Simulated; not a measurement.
# Al3Ag5: from a guess to a relaxed structure

Where does this trial cell of Al3Ag5 go when cell and atoms are let free?

Method: DFT PBE, scalar-relativistic, plane waves, PAW.

## (1) Starting point

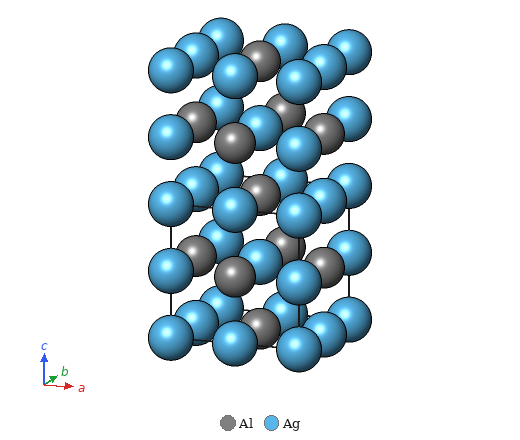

Start, viewed slightly off an axis; aluminium grey, silver blue. 1×1×2 cells are drawn. Atoms on the faces are drawn again on the opposite ones.

Structure file:

```xyz
8
Lattice="4.6882 0.0000 0.0000 0.0000 4.6882 0.0000 0.0000 0.0000 4.6882" Properties=species:S:1:pos:R:3 pbc="T T T"
Al    0.0000    2.3441    2.3441
Al    2.3441    0.0000    2.3441
Al    2.3441    2.3441    0.0000
Ag    2.3441    0.0000    0.0000
Ag    0.0000    2.3441    0.0000
Ag    0.0000    0.0000    2.3441
Ag    2.3441    2.3441    2.3441
Ag    0.0000    0.0000    0.0000
```

The cell is invented: random cell by space group and Wyckoff sites (Pm-3m, No. 221). Lengths come from tabulated atomic sizes and are only a guess.

## (2) The guess as it stands, on a coarse mesh

The input, input.yaml:

```yaml
crystal:
  lattice:
    - [4.6882363, 0.0, 0.0]
    - [0.0, 4.6882363, 0.0]
    - [0.0, 0.0, 4.6882363]
  atoms:
    - { symbol: Al, position: [0.0, 0.5, 0.5] }
    - { symbol: Al, position: [0.5, 0.0, 0.5] }
    - { symbol: Al, position: [0.5, 0.5, 0.0] }
    - { symbol: Ag, position: [0.5, 0.0, 0.0] }
    - { symbol: Ag, position: [0.0, 0.5, 0.0] }
    - { symbol: Ag, position: [0.0, 0.0, 0.5] }
    - { symbol: Ag, position: [0.5, 0.5, 0.5] }
    - { symbol: Ag, position: [0.0, 0.0, 0.0] }
basis:
  ecutwfc: 420
kpoints:
  mp_grid: { grid: [4, 4, 4] }
hamiltonian:
  xc: pbe
scf:
  occupations: { method: gaussian, width: 0.1 }
  lower_state_search: "off"
output:
  forces: true
  stress: true
  eigenvalues: true
```

Command:

```
$ dft run input.yaml --threads 1 --pin off --max-ram 2560MiB --backend cpu --events-out ev --progress --plain --runs-dir out
```

Log, shortened:

```text
[...]
SCF converged after 8 iterations
Free energy (F): -39552.917312 eV
[...]
E sigma→0 (E₀):  -39552.908839 eV
Entropy (-TS):   -0.016947 eV (-2.118 meV/atom)
Fermi energy:    20.454699 eV
[...]
--- Forces (eV/Å), atoms counted from 1 ---
  atom   1  Al     0.00000000     0.00000000     0.00000000
  atom   2  Al     0.00000000    -0.00000000    -0.00000000
  atom   3  Al    -0.00000000     0.00000000    -0.00000000
  atom   4  Ag     0.00000000    -0.00000000     0.00000000
  atom   5  Ag     0.00000000     0.00000000     0.00000000
  atom   6  Ag     0.00000000    -0.00000000     0.00000000
  atom   7  Ag     0.00000000     0.00000000     0.00000000
  atom   8  Ag    -0.00000000     0.00000000     0.00000000
[...]
--- Stress (GPa, compression-positive) ---
       88.252298       0.000000       0.000000
        0.000000      88.252298       0.000000
        0.000000       0.000000      88.252298
  P = ⅓ Tr σ = 88.2523 GPa (882.523 kbar)
--- Band table (eV; the first three rows and the last of 10) ---
[...]
```

It took 2 s on 1 thread of Intel Xeon 6975P-C (Granite Rapids), shared host; peak memory 0.42 GiB.

The probe gives pressure 88.3 GPa, largest force 0.00 eV/Å, gap on this mesh none (metal). A cheap, loose relaxation comes first.

(Continued in part 2 of 3.)
